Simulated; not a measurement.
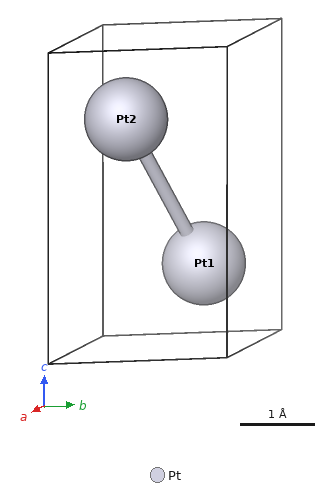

**Figure 1.** The input geometry (ball-and-stick view of the cell of the calculation, seen slightly off an axis; atoms are numbered from 1 in the order of the input). An atom can appear more than once, as a periodic image.

## Pt: geometry relaxation (part 1 of 2)

- system: Pt (P6₃/mmc, 2 atoms in the cell)
- method: DFT, PBEsol, PAW with the program's default frozen-core files, scalar-relativistic, no spin polarisation

Its volume is 0.76 times that of the source entry. It belongs to a series of runs on one base structure; here: shape and atoms relaxed at 0.76 of the volume. Figures and captions count atoms from 1; the log counts them from 0 in places.

**Input file**
```yaml
crystal:
  lattice:
    - [2.4901647007, 0.0, 0.0]
    - [-1.2450823504, 2.1565458904, 0.0]
    - [0.0, 0.0, 4.2842366123]
  atoms:
    - { symbol: Pt, position: [0.3333333333, 0.6666666667, 0.25] }
    - { symbol: Pt, position: [0.6666666667, 0.3333333333, 0.75] }
kpoints:
  mp_grid: { grid: [17, 17, 10] }
scf:
  occupations: { method: fermi_dirac, width: 0.05 }
hamiltonian:
  xc: pbesol
  pseudopotentials: { kind: paw }
output:
  forces: true
  stress: true
  write_density: true
  write_potential: true
  elf: true
  volumetric_format: npy
relax:
  f_tol: 0.005
  max_steps: 30
  cell: { stress_tol: 0.15, fix: [volume] }
```

Machine: 1 thread of Arm Neoverse V1, 112 GiB of memory available, shared host.

Launched with:
```bash
dft run input.yaml --threads 1 --pin off --max-ram 2048MiB --backend cpu --events-out ev --progress --plain --runs-dir out
```

**The program's output**
```
Engine: dft, aarch64-unknown-linux-gnu
Pseudopotentials: kind: paw
Pseudopotential: Pt, paw, valence charge 18, recommended cutoff 420 eV (normal), Pt.paw
Functional definition: PBEsol
  exchange = pbesol_x
  correlation = pbesol_c
Crystal: 2 atoms, lattice volume = 23.007 Å³
Basis set: ecut = 420 eV, 405 PW (Γ), exchange–correlation on 36×36×60 points (8 copies of the dense FFT grid, shifted against one another)
Bands: 22, of which v1, the nominal top of the filled ones, is band 18 counted from 1 (17 counted from 0)
Symmetry: 24 space group operations
Space group: P63/mmc (ITA 194), of the structure as read, at distance tolerance 2.8e-5 Å
k-points: 198 of 2890
Non-local potential: Pt, projectors of the file, l = 0: 3, l = 1: 2, l = 2: 2, l = 3: 1
PAW form: soft (Blöchl's): semilocal exchange-correlation on the pseudo side does not see the compensation charge
PAW frozen core: Pt, regenerated for the run's functional, and the local potential with it (the file was generated under x = pbe(κ = 0.804, μ = 0.2195149727645171), c = pbe(β = 0.06672455060314922))
PAW one-centre angular grid: Pt, 590 points (default); XC on 64 Gauss nodes
Initial density: superposition of atomic densities (neutral atoms: chi_scale 0, normalization atom), corrected by the library's trained network
Initial wavefunctions: pseudopotential atomic-orbital guess
Functional: x = pbesol(κ = 0.804, μ = 0.12345679012345678), c = pbesol(β = 0.046)
SCF iter   1: F=—  HF=-24764.808644 eV  |F-HF|=—  |Δ(HF+E_count)|=         —  Δρ=1.14e-2  dr2=1.69e-2  ethr=1.77e-3  ⟨swp⟩=5.8  Hψ=18623  notcnv=0
preconditioner: auto → Kerker (q_TF=auto, 2.940 Å⁻¹)  [metal: Δε(μ)=0.009 eV  Ē_g=12.582 eV  σ=0.050 eV  W_gap=0.05  n_scr=10 (ndim 8)  ℏωp=34.6 eV  f_vac=0.000  D(μ)=2.76/eV (n_scr^D=36)]
SCF iter   2: F=—  HF=-24764.804130 eV  |F-HF|=—  |Δ(HF+E_count)|=   4.51e-3  Δρ=5.75e-3  dr2=4.57e-3  ethr=4.70e-5  ⟨swp⟩=1.8  Hψ=6771  notcnv=0
SCF iter   3: F=—  HF=-24764.802245 eV  |F-HF|=—  |Δ(HF+E_count)|=   1.89e-3  Δρ=8.46e-4  dr2=9.17e-5  ethr=1.27e-5  ⟨swp⟩=2.0  Hψ=6320  notcnv=0
SCF iter   4: F=—  HF=-24764.802253 eV  |F-HF|=—  |Δ(HF+E_count)|=   8.03e-6  Δρ=1.12e-4  dr2=1.67e-6  ethr=2.55e-7  ⟨swp⟩=2.4  Hψ=6397  notcnv=0
SCF iter   5: F=—  HF=-24764.802253 eV  |F-HF|=—  |Δ(HF+E_count)|=   4.98e-8  Δρ=3.01e-5  dr2=1.40e-7  ethr=4.65e-9  ⟨swp⟩=2.2  Hψ=7969  notcnv=0
SCF iter   6: F=-24764.802253 eV  HF=-24764.802253 eV  |F-HF|=1.07e-9  |Δ(HF+E_count)|=   4.08e-8  Δρ=5.56e-6  dr2=3.73e-9  ethr=2.78e-10  ⟨swp⟩=7.3  Hψ=25109  notcnv=0
SCF 1 converged in 6 iterations: F = -24764.802253 eV  dr2 = 3.73e-9
  greatest PAW one-centre occupation: 1.000 electrons in one spin orbital (limit 2), on the Pt atom at site 1 (counted from 0), in its partial waves of l = 0
relax step   1: F+E_penalty+E_count = -24764.80225279 eV  Δ(F+E_penalty+E_count) = +0.000e0 eV  max|allowed force component| = 1.249e-16 eV/Å  Δτ_max = 0.0000 Å  P = +158.948 GPa  Ω = 23.007 Å³  fix = [volume]  reactions: volume +158.948 GPa  (6 SCF iters, dr2 threshold 1.00e-7 eV, accepted)
Basis set: ecut = 420 eV, 429 PW (Γ), exchange–correlation on 36×36×60 points (8 copies of the dense FFT grid, shifted against one another)
Initial density: handed on by an earlier stage of this run
Initial wavefunctions: those handed on with the density
iter 1 solved again at ethr=7.18e-6 eV; its pass at ethr=3.10e-3 eV (dr2=2.58e-3 eV) is discarded
SCF iter   1: F=—  HF=-24764.816315 eV  |F-HF|=—  |Δ(HF+E_count)|=         —  Δρ=6.67e-3  dr2=2.27e-3  ethr=7.18e-6  ⟨swp⟩=2.0  Hψ=24176  notcnv=0
preconditioner: auto → none  [metal: Δε(μ)=0.010 eV  Ē_g=12.562 eV  σ=0.050 eV  W_gap=0.05  n_scr=8 (ndim 8)  ℏωp=34.6 eV  f_vac=0.000  D(μ)=2.76/eV (n_scr^D=36)]
SCF iter   2: F=—  HF=-24764.815736 eV  |F-HF|=—  |Δ(HF+E_count)|=   5.78e-4  Δρ=2.67e-3  dr2=2.69e-4  ethr=6.30e-6  ⟨swp⟩=1.2  Hψ=4723  notcnv=0
SCF iter   3: F=—  HF=-24764.815701 eV  |F-HF|=—  |Δ(HF+E_count)|=   3.49e-5  Δρ=4.34e-4  dr2=6.41e-6  ethr=7.47e-7  ⟨swp⟩=1.0  Hψ=4356  notcnv=0
SCF iter   4: F=—  HF=-24764.815716 eV  |F-HF|=—  |Δ(HF+E_count)|=   1.44e-5  Δρ=2.51e-5  dr2=3.83e-8  ethr=1.78e-8  ⟨swp⟩=2.5  Hψ=7586  notcnv=0
iter 5 did not close the SCF: its close was put off for the readings that it lacked (scf_convergence_deferred on its scf_iter line)
SCF iter   5: F=-24764.815716 eV  HF=-24764.815716 eV  |F-HF|=9.68e-10  |Δ(HF+E_count)|=   1.16e-8  Δρ=4.26e-6  dr2=1.92e-9  ethr=1.06e-10  ⟨swp⟩=2.3  Hψ=7329  notcnv=0
SCF iter   6: F=-24764.815716 eV  HF=-24764.815716 eV  |F-HF|=3.64e-11  |Δ(HF+E_count)|=  5.02e-10  Δρ=4.47e-7  dr2=2.84e-11  ethr=5.35e-12  ⟨swp⟩=4.4  Hψ=22959  notcnv=0
SCF 2 converged in 6 iterations: F = -24764.815716 eV  dr2 = 2.84e-11
relax step   2: F+E_penalty+E_count = -24764.81571582 eV  Δ(F+E_penalty+E_count) = -1.346e-2 eV  max|allowed force component| = 7.401e-17 eV/Å  Δτ_max = 0.0000 Å  P = +158.064 GPa  Ω = 23.007 Å³  energy of the carried Pulay correction = -5.010e-5 eV  fix = [volume]  reactions: volume +158.064 GPa  (6 SCF iters, dr2 threshold 2.00e-7 eV, accepted)
iter 1 solved again at ethr=6.19e-7 eV; its pass at ethr=3.10e-3 eV (dr2=2.23e-4 eV) is discarded
SCF iter   1: F=—  HF=-24764.818644 eV  |F-HF|=—  |Δ(HF+E_count)|=         —  Δρ=2.02e-3  dr2=2.05e-4  ethr=6.19e-7  ⟨swp⟩=2.2  Hψ=25152  notcnv=0
preconditioner: auto → none  [metal: Δε(μ)=0.007 eV  Ē_g=12.582 eV  σ=0.050 eV  W_gap=0.04  n_scr=8 (ndim 8)  ℏωp=34.6 eV  f_vac=0.000  D(μ)=2.70/eV (n_scr^D=36)]
SCF iter   2: F=—  HF=-24764.818591 eV  |F-HF|=—  |Δ(HF+E_count)|=   5.29e-5  Δρ=8.17e-4  dr2=2.51e-5  ethr=5.70e-7  ⟨swp⟩=1.0  Hψ=4356  notcnv=0
SCF iter   3: F=—  HF=-24764.818593 eV  |F-HF|=—  |Δ(HF+E_count)|=   1.82e-6  Δρ=1.27e-4  dr2=5.49e-7  ethr=6.98e-8  ⟨swp⟩=1.1  Hψ=4579  notcnv=0
iter 4 did not close the SCF: its close was put off for the readings that it lacked (scf_convergence_deferred on its scf_iter line)
SCF iter   4: F=-24764.818593 eV  HF=-24764.818593 eV  |F-HF|=7.89e-10  |Δ(HF+E_count)|=   9.58e-8  Δρ=7.79e-6  dr2=4.93e-9  ethr=1.52e-9  ⟨swp⟩=2.4  Hψ=7500  notcnv=0
iter 5 did not close the SCF: its close was put off for the readings that it lacked (scf_convergence_deferred on its scf_iter line)
SCF iter   5: F=-24764.818593 eV  HF=-24764.818593 eV  |F-HF|=1.46e-11  |Δ(HF+E_count)|=  2.26e-10  Δρ=1.87e-6  dr2=2.85e-10  ethr=1.37e-11  ⟨swp⟩=2.1  Hψ=6811  notcnv=0
SCF iter   6: F=-24764.818593 eV  HF=-24764.818593 eV  |F-HF|=1.09e-11  |Δ(HF+E_count)|=  5.09e-11  Δρ=3.37e-7  dr2=1.15e-11  ethr=1.00e-12  ⟨swp⟩=4.1  Hψ=22186  notcnv=0
SCF 3 converged in 6 iterations: F = -24764.818593 eV  dr2 = 1.15e-11
relax step   3: F+E_penalty+E_count = -24764.81859293 eV  Δ(F+E_penalty+E_count) = -2.877e-3 eV  max|allowed force component| = 1.110e-16 eV/Å  Δτ_max = 0.0000 Å  P = +158.174 GPa  Ω = 23.007 Å³  energy of the carried Pulay correction = -3.568e-5 eV  fix = [volume]  reactions: volume +158.174 GPa  (6 SCF iters, dr2 threshold 2.00e-7 eV, accepted)
Initial wavefunctions: pseudopotential atomic-orbital guess (no wavefunctions were taken with the density)
iter 1 solved again at ethr=8.52e-9 eV; its pass at ethr=3.10e-3 eV (dr2=3.07e-6 eV) is discarded
SCF iter   1: F=—  HF=-24764.818604 eV  |F-HF|=—  |Δ(HF+E_count)|=         —  Δρ=1.20e-4  dr2=1.41e-7  ethr=8.52e-9  ⟨swp⟩=4.2  Hψ=31930  notcnv=0
preconditioner: auto → none  [metal: Δε(μ)=0.005 eV  Ē_g=12.571 eV  σ=0.050 eV  W_gap=0.02  n_scr=8 (ndim 8)  ℏωp=34.6 eV  f_vac=0.000  D(μ)=2.70/eV (n_scr^D=36)]
SCF iter   2: F=—  HF=-24764.818613 eV  |F-HF|=—  |Δ(HF+E_count)|=   9.28e-6  Δρ=5.85e-5  dr2=2.66e-8  ethr=3.91e-10  ⟨swp⟩=1.1  Hψ=4419  notcnv=0
SCF iter   3: F=—  HF=-24764.818614 eV  |F-HF|=—  |Δ(HF+E_count)|=   2.60e-7  Δρ=7.16e-6  dr2=3.92e-10  ethr=7.40e-11  ⟨swp⟩=1.7  Hψ=6833  notcnv=0
iter 4 did not close the SCF: its close was put off for the readings that it lacked (scf_convergence_deferred on its scf_iter line)
SCF iter   4: F=-24764.818614 eV  HF=-24764.818614 eV  |F-HF|=3.64e-12  |Δ(HF+E_count)|=   4.11e-9  Δρ=3.79e-7  dr2=6.21e-12  ethr=1.09e-12  ⟨swp⟩=2.1  Hψ=6475  notcnv=0
iter 5 did not close the SCF: its close was put off for the readings that it lacked (scf_convergence_deferred on its scf_iter line)
SCF iter   5: F=-24764.818614 eV  HF=-24764.818614 eV  |F-HF|=1.46e-11  |Δ(HF+E_count)|=  1.82e-11  Δρ=5.50e-8  dr2=5.07e-13  ethr=1.00e-12  ⟨swp⟩=1.0  Hψ=4356  notcnv=0
iter 6 did not close the SCF: its close was put off for the readings that it lacked (scf_convergence_deferred on its scf_iter line)
SCF iter   6: F=-24764.818614 eV  HF=-24764.818614 eV  |F-HF|=7.28e-12  |Δ(HF+E_count)|=  3.64e-12  Δρ=1.28e-8  dr2=4.14e-15  ethr=1.00e-12  ⟨swp⟩=1.0  Hψ=4356  notcnv=0
iter 7 did not close the SCF: its close was put off for the readings that it lacked (scf_convergence_deferred on its scf_iter line)
SCF iter   7: F=-24764.818614 eV  HF=-24764.818614 eV  |F-HF|=1.46e-11  |Δ(HF+E_count)|=  1.09e-11  Δρ=2.52e-9  dr2=9.86e-16  ethr=1.00e-12  ⟨swp⟩=1.0  Hψ=4356  notcnv=0
SCF iter   8: F=-24764.818614 eV  HF=-24764.818614 eV  |F-HF|=1.82e-11  |Δ(HF+E_count)|=  3.64e-12  Δρ=5.84e-10  dr2=3.66e-17  ethr=1.00e-12  ⟨swp⟩=2.0  Hψ=11452  notcnv=0
SCF 4 converged in 8 iterations: F = -24764.818614 eV  dr2 = 3.66e-17
relax step   4: F+E_penalty+E_count = -24764.81861367 eV  Δ(F+E_penalty+E_count) = -2.074e-5 eV  max|allowed force component| = 7.401e-17 eV/Å  Δτ_max = 0.0000 Å  P = +158.172 GPa  Ω = 23.007 Å³  fix = [volume]  reactions: volume +158.172 GPa  stress off target by 1.58e-1 GPa on what of the cell is left free  SCF on the basis re-selected at this cell (its energy is not comparable with the rows above)  (8 SCF iters)
basis re-selected at this cell: Δ(F+E_penalty+E_count) = -2.074e-5 eV, ΔP = -0.002 GPa vs the last step (what re-selecting the basis moved, of the pressure what is left beyond the Pulay correction that the steps carried, after the strain that the cell walked since its last selection, with what the two solves' SCF thresholds leave and, on support functions, any second-order correction that the steps lacked; it is no measure of the basis error at this ecutwfc). This SCF's stress stands 1.58e-1 GPa from its target on what of the cell is left free (relax.cell.stress_tol is 1.50e-1 GPa) and its largest allowed force component is 7.40e-17 eV/Å (relax.f_tol is 5.00e-3 eV/Å): not within both, so this SCF does not close the relaxation
iter 1 solved again at ethr=1.62e-9 eV; its pass at ethr=3.10e-3 eV (dr2=5.84e-7 eV) is discarded
SCF iter   1: F=—  HF=-24764.818609 eV  |F-HF|=—  |Δ(HF+E_count)|=         —  Δρ=7.00e-5  dr2=2.45e-7  ethr=1.62e-9  ⟨swp⟩=2.5  Hψ=21443  notcnv=0
preconditioner: auto → none  [metal: Δε(μ)=0.003 eV  Ē_g=12.571 eV  σ=0.050 eV  W_gap=0.02  n_scr=8 (ndim 8)  ℏωp=34.6 eV  f_vac=0.000  D(μ)=2.70/eV (n_scr^D=36)]
iter 2 did not close the SCF: its close was put off for the readings that it lacked (scf_convergence_deferred on its scf_iter line)
SCF iter   2: F=-24764.818617 eV  HF=-24764.818617 eV  |F-HF|=5.98e-9  |Δ(HF+E_count)|=   8.41e-6  Δρ=2.85e-5  dr2=3.05e-8  ethr=6.80e-10  ⟨swp⟩=1.3  Hψ=5202  notcnv=0
iter 3 did not close the SCF: its close was put off for the readings that it lacked (scf_convergence_deferred on its scf_iter line)
SCF iter   3: F=-24764.818617 eV  HF=-24764.818617 eV  |F-HF|=7.28e-12  |Δ(HF+E_count)|=   5.20e-9  Δρ=4.41e-6  dr2=6.85e-10  ethr=8.46e-11  ⟨swp⟩=1.1  Hψ=4523  notcnv=0
iter 4 did not close the SCF: its close was put off for the readings that it lacked (scf_convergence_deferred on its scf_iter line)
SCF iter   4: F=-24764.818617 eV  HF=-24764.818617 eV  |F-HF|=3.64e-12  |Δ(HF+E_count)|=  3.27e-11  Δρ=2.81e-7  dr2=6.47e-12  ethr=1.90e-12  ⟨swp⟩=2.0  Hψ=6584  notcnv=0
iter 5 did not close the SCF: its close was put off for the readings that it lacked (scf_convergence_deferred on its scf_iter line)
SCF iter   5: F=-24764.818617 eV  HF=-24764.818617 eV  |F-HF|=3.64e-12  |Δ(HF+E_count)|=    0.00e0  Δρ=6.43e-8  dr2=4.66e-13  ethr=1.00e-12  ⟨swp⟩=1.0  Hψ=4356  notcnv=0
SCF iter   6: F=-24764.818617 eV  HF=-24764.818617 eV  |F-HF|=7.28e-12  |Δ(HF+E_count)|=  1.46e-11  Δρ=1.21e-8  dr2=1.27e-14  ethr=1.00e-12  ⟨swp⟩=3.6  Hψ=16770  notcnv=0
SCF 5 converged in 6 iterations: F = -24764.818617 eV  dr2 = 1.27e-14
relax step   5: F+E_penalty+E_count = -24764.81861749 eV  Δ(F+E_penalty+E_count) = -3.821e-6 eV  max|allowed force component| = 1.110e-16 eV/Å  Δτ_max = 0.0000 Å  P = +158.178 GPa  Ω = 23.007 Å³  energy of the carried Pulay correction = +4.232e-7 eV  fix = [volume]  reactions: volume +158.178 GPa  (6 SCF iters, accepted)
iter 1 solved again at ethr=8.39e-9 eV; its pass at ethr=3.10e-3 eV (dr2=3.02e-6 eV) is discarded
SCF iter   1: F=—  HF=-24764.818607 eV  |F-HF|=—  |Δ(HF+E_count)|=         —  Δρ=1.28e-6  dr2=6.90e-11  ethr=8.39e-9  ⟨swp⟩=4.1  Hψ=31849  notcnv=0
eigensolver tolerance schedule: the retry pair's looser diagonalisation over-reported the residual by 43791.99 of it (diagonalisation noise at 0.13 of the residual, at the tolerance the schedule requests for it); recorded, not acted on — ethr = c·dr2/N_el stays at c = 1.0e-1
iter 2 did not close the SCF: its close was put off for the readings that it lacked (scf_convergence_deferred on its scf_iter line)
SCF iter   2: F=-24764.818616 eV  HF=-24764.818616 eV  |F-HF|=1.46e-11  |Δ(HF+E_count)|=   8.74e-6  Δρ=5.45e-7  dr2=1.14e-11  ethr=1.00e-12  ⟨swp⟩=2.9  Hψ=9287  notcnv=0
iter 3 did not close the SCF: its close was put off for the readings that it lacked (scf_convergence_deferred on its scf_iter line)
SCF iter   3: F=-24764.818616 eV  HF=-24764.818616 eV  |F-HF|=0.00e0  |Δ(HF+E_count)|=  7.28e-12  Δρ=2.60e-7  dr2=1.96e-12  ethr=1.00e-12  ⟨swp⟩=1.0  Hψ=4356  notcnv=0
iter 4 did not close the SCF: its close was put off for the readings that it lacked (scf_convergence_deferred on its scf_iter line)
SCF iter   4: F=-24764.818616 eV  HF=-24764.818616 eV  |F-HF|=3.64e-12  |Δ(HF+E_count)|=  1.09e-11  Δρ=3.33e-8  dr2=8.38e-14  ethr=1.00e-12  ⟨swp⟩=1.0  Hψ=4356  notcnv=0
iter 5 did not close the SCF: its close was put off for the readings that it lacked (scf_convergence_deferred on its scf_iter line)
SCF iter   5: F=-24764.818616 eV  HF=-24764.818616 eV  |F-HF|=7.28e-12  |Δ(HF+E_count)|=  7.28e-12  Δρ=5.12e-9  dr2=1.29e-15  ethr=1.00e-12  ⟨swp⟩=1.0  Hψ=4356  notcnv=0
SCF iter   6: F=-24764.818616 eV  HF=-24764.818616 eV  |F-HF|=3.64e-12  |Δ(HF+E_count)|=    0.00e0  Δρ=1.26e-9  dr2=2.66e-16  ethr=1.00e-12  ⟨swp⟩=2.1  Hψ=11819  notcnv=0
SCF 6 converged in 6 iterations: F = -24764.818616 eV  dr2 = 2.66e-16
relax step   6: F+E_penalty+E_count = -24764.81861621 eV  Δ(F+E_penalty+E_count) = +1.281e-6 eV  max|allowed force component| = 1.480e-16 eV/Å  Δτ_max = 0.0000 Å  P = +158.178 GPa  Ω = 23.007 Å³  fix = [volume]  reactions: volume +158.178 GPa  stress off target by 4.58e-3 GPa on what of the cell is left free  SCF on the basis re-selected at this cell (its energy is not comparable with the rows above)  (6 SCF iters)
```

The run behind this (2 atoms in its input) needed 34 s of wall time on one thread of Arm Neoverse V1. The machine was shared, and the program was a development build.
